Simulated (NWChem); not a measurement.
# Single-point calculation of C2H5BClF (charge +1) (part 1 of 2)

- system: C2H5BClF, charge +1, multiplicity 2
- method: B3LYP/6-31G*, UKS (NWChem 7.3.0)

The run did not end well. The geometry is that of the parent species in another charge or spin state. The geometry comes from this level: PBE0-D4/def2-TZVP.

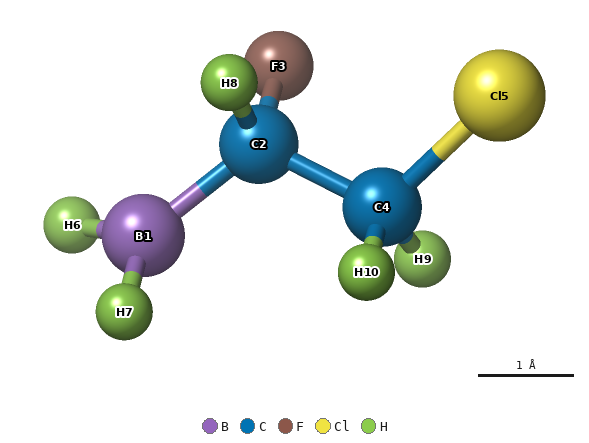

**Figure 1.** The structure (ball-and-stick view, seen at a tilt; atoms are numbered from 1 in the order of the input).

## Outcome

- outcome: stopped at the time limit
- basis functions: 89
- hardware: 1 thread of Intel Xeon (Granite Rapids), 32 GiB of memory available, shared host
- wall time: 6.1 min
- peak memory: 0.14 GiB

## What went wrong

The run was cut off by its time limit, so the output is incomplete.

## Input file
```
start c2h5bclf
title "C2H5BClF"
memory total 2200 mb
charge 1
geometry units angstrom noautosym nocenter noautoz
 load c2h5bclf.xyz
end
basis cartesian
 * library 6-31G*
end
dft
 xc b3lyp
 mult 2
 grid xfine
 convergence energy 1e-08
 maxiter 100
 mulliken
end
task dft energy
```

## File c2h5bclf.xyz
```
10
C2H5BClF
B     -1.309200    -0.711700    -0.281200
C      0.178900    -0.496800     0.126500
F      0.520300    -1.080300     1.336000
C      0.655300     0.934900     0.100000
Cl     2.428700     1.067800     0.206300
H     -2.010300    -1.450800     0.336900
H     -1.707400    -0.172300    -1.270600
H      0.728500    -1.046200    -0.665100
H      0.248500     1.491800     0.943700
H      0.349800     1.412800    -0.829700
```

Run as:
```bash
nwchem c2h5bclf.nw > c2h5bclf.out
```

## Log
```
Northwest Computational Chemistry Package (NWChem) 7.3.0
             --------------------------------------------------------

           Job information
           ---------------

    nwchem branch   = 7.3.0
    use scalapack   = T
    input           = c2h5bclf.nw
    prefix          = c2h5bclf.
    data base       = ./c2h5bclf.db
    status          = startup
    nproc           =        1

           Memory information
           ------------------

    heap     =     72089600 doubles =      550.0 Mbytes
    stack    =     72089597 doubles =      550.0 Mbytes
    global   =    144179200 doubles =     1100.0 Mbytes (distinct from heap & stack)
    total    =    288358397 doubles =     2200.0 Mbytes
    verify   = yes
    hardfail = no

           Directory information
           ---------------------

  0 permanent = .
  0 scratch   = .

                                NWChem Input Module
                                -------------------

                                     C2H5BClF
                                     --------

 Scaling coordinates for geometry "geometry" by  1.889725989
 (inverse scale =  0.529177249)

                             Geometry "geometry" -> ""
                             -------------------------

 Output coordinates in angstroms (scale by  1.889725989 to convert to a.u.)

  No.       Tag          Charge          X              Y              Z
 ---- ---------------- ---------- -------------- -------------- --------------
    1 B                    5.0000    -1.30920000    -0.71170000    -0.28120000
    2 C                    6.0000     0.17890000    -0.49680000     0.12650000
    3 F                    9.0000     0.52030000    -1.08030000     1.33600000
    4 C                    6.0000     0.65530000     0.93490000     0.10000000
    5 Cl                  17.0000     2.42870000     1.06780000     0.20630000
    6 H                    1.0000    -2.01030000    -1.45080000     0.33690000
    7 H                    1.0000    -1.70740000    -0.17230000    -1.27060000
    8 H                    1.0000     0.72850000    -1.04620000    -0.66510000
    9 H                    1.0000     0.24850000     1.49180000     0.94370000
   10 H                    1.0000     0.34980000     1.41280000    -0.82970000

      Atomic Mass
      -----------

      B                 11.009310
      C                 12.000000
      F                 18.998400
      Cl                34.968850
      H                  1.007825

 Effective nuclear repulsion energy (a.u.)     208.8147001152

            Nuclear Dipole moment (a.u.)
            ----------------------------
        X                 Y               Z
 ---------------- ---------------- ----------------
    79.4420018613    14.6175974395    26.4548410319

            XYZ format geometry
            -------------------
    10
 geometry
 B                    -1.30920000    -0.71170000    -0.28120000
 C                     0.17890000    -0.49680000     0.12650000
 F                     0.52030000    -1.08030000     1.33600000
 C                     0.65530000     0.93490000     0.10000000
 Cl                    2.42870000     1.06780000     0.20630000
 H                    -2.01030000    -1.45080000     0.33690000
 H                    -1.70740000    -0.17230000    -1.27060000
 H                     0.72850000    -1.04620000    -0.66510000
 H                     0.24850000     1.49180000     0.94370000
 H                     0.34980000     1.41280000    -0.82970000

 ==============================================================================
                                internuclear distances
 ------------------------------------------------------------------------------
       center one      |      center two      | atomic units |  angstroms
 ------------------------------------------------------------------------------
    2 C                |   1 B                |     2.94388  |     1.55783
    3 F                |   2 C                |     2.61842  |     1.38561
    4 C                |   2 C                |     2.85181  |     1.50911
    5 Cl               |   4 C                |     3.36664  |     1.78155
    6 H                |   1 B                |     2.25176  |     1.19158
    7 H                |   1 B                |     2.25854  |     1.19517
    8 H                |   2 C                |     2.09626  |     1.10929
    9 H                |   4 C                |     2.05924  |     1.08970
   10 H                |   4 C                |     2.05803  |     1.08906
 ------------------------------------------------------------------------------
                         number of included internuclear distances:          9
 ==============================================================================

 ==============================================================================
                                 internuclear angles
 ------------------------------------------------------------------------------
        center 1       |       center 2       |       center 3       |  degrees
 ------------------------------------------------------------------------------
    2 C                |   1 B                |   6 H                |   120.79
    2 C                |   1 B                |   7 H                |   118.21
    6 H                |   1 B                |   7 H                |   120.89
    1 B                |   2 C                |   3 F                |   113.94
    1 B                |   2 C                |   4 C                |   115.33
    1 B                |   2 C                |   8 H                |   102.60
    3 F                |   2 C                |   4 C                |   109.70
    3 F                |   2 C                |   8 H                |   106.99
    4 C                |   2 C                |   8 H                |   107.51
    2 C                |   4 C                |   5 Cl               |   112.58
    2 C                |   4 C                |   9 H                |   110.70
    2 C                |   4 C                |  10 H                |   110.04
    5 Cl               |   4 C                |   9 H                |   106.70
    5 Cl               |   4 C                |  10 H                |   107.30
    9 H                |   4 C                |  10 H                |   109.39
 ------------------------------------------------------------------------------
                            number of included internuclear angles:         15
 ==============================================================================

 Summary of "ao basis" -> "" (cartesian)
 ------------------------------------------------------------------------------
       Tag                 Description            Shells   Functions and Types
 ---------------- ------------------------------  ------  ---------------------
 *                           6-31G*                   on all atoms

                                 NWChem DFT Module
                                 -----------------

                                     C2H5BClF

                      Basis "ao basis" -> "ao basis" (cartesian)
                      -----
  [basis functions not shown]

 Summary of "ao basis" -> "ao basis" (cartesian)
 ------------------------------------------------------------------------------
       Tag                 Description            Shells   Functions and Types
 ---------------- ------------------------------  ------  ---------------------
 B                           6-31G*                  6       15   3s2p1d
 C                           6-31G*                  6       15   3s2p1d
 F                           6-31G*                  6       15   3s2p1d
 Cl                          6-31G*                  8       19   4s3p1d
 H                           6-31G*                  2        2   2s

 Summary of "ao basis" -> "ao basis" (cartesian)
 ------------------------------------------------------------------------------
       Tag                 Description            Shells   Functions and Types
 ---------------- ------------------------------  ------  ---------------------
 B                           6-31G*                  6       15   3s2p1d
 C                           6-31G*                  6       15   3s2p1d
 F                           6-31G*                  6       15   3s2p1d
 Cl                          6-31G*                  8       19   4s3p1d
 H                           6-31G*                  2        2   2s

  Caching 1-el integrals
  itol2e modified to match energy
  convergence criterion.
  tol_rho modified to match energy
  convergence criterion.

            General Information
            -------------------
          SCF calculation type: DFT
          Wavefunction type:  spin polarized.
          No. of atoms     :    10
          No. of electrons :    47
           Alpha electrons :    24
            Beta electrons :    23
          Charge           :     1
          Spin multiplicity:     2
          Use of symmetry is: off; symmetry adaption is: off
          Maximum number of iterations: 100
          AO basis - number of functions:    89
                     number of shells:    42
          Convergence on energy requested:  1.00D-08
          Convergence on density requested:  1.00D-05
          Convergence on gradient requested:  5.00D-04

              XC Information
              --------------
                         B3LYP Method XC Potential
                     Hartree-Fock (Exact) Exchange  0.200
                        Slater Exchange Functional  0.800 local
                    Becke 1988 Exchange Functional  0.720 non-local
              Lee-Yang-Parr Correlation Functional  0.810
                  VWN I RPA Correlation Functional  0.190 local

             Grid Information
             ----------------
          Grid used for XC integration:  xfine
          Radial quadrature: Mura-Knowles
          Angular quadrature: Lebedev.
          Tag              B.-S. Rad. Rad. Pts. Rad. Cut. Ang. Pts.
          ---              ---------- --------- --------- ---------
          B                   0.85      100          11.0      1454
          C                   0.70      100          10.0      1454
          F                   0.50      100          10.0      1454
          Cl                  1.00      125          12.0      1454
          H                   0.35      100          13.0      1202
          Grid pruning is: on
          Number of quadrature shells:  1025
          Spatial weights used:  Erf1

          Convergence Information
          -----------------------
          Convergence aids based upon iterative change in
          total energy or number of iterations.
          Levelshifting, if invoked, occurs when the
          HOMO/LUMO gap drops below (HL_TOL):  1.00D-02
          DIIS, if invoked, will attempt to extrapolate
          using up to (NFOCK): 10 stored Fock matrices.
```
